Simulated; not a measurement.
# How atoms move in liquid titanium

48 atoms of titanium, liquid at about 2010 K and 4.11 g/cm³, followed by molecular dynamics with forces from PBE. The left panel shows the mean square of the distance that atoms have moved after a given time, the right one g(r), the number of pairs at each distance against that of a uniform spread, up to 4.8 Å.

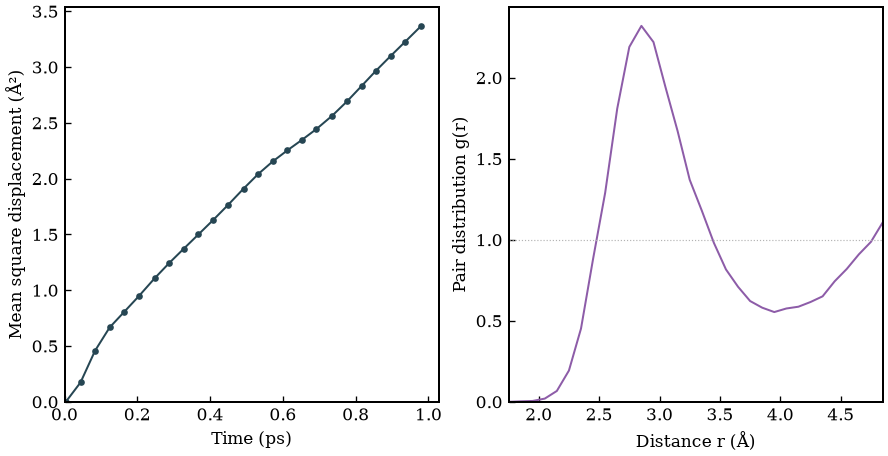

Ti reaches 3.4 Å² after 1.0 ps. The slope of the second half, divided by six, gives a diffusion coefficient of about 5 × 10⁻⁵ cm²/s; a run this short in a cell this small gives such values only roughly. The first peak of g(r), at about 2.9 Å, is the distance to the nearest neighbours.

Values given without a source come from calculations.

Cost of the run (dynamics of 750 steps, PBE, Ti, 48 atoms, k-mesh 1×1×1, cutoff 420 eV): 1.8 h of wall time on 4 threads of Arm Neoverse V1, shared host.
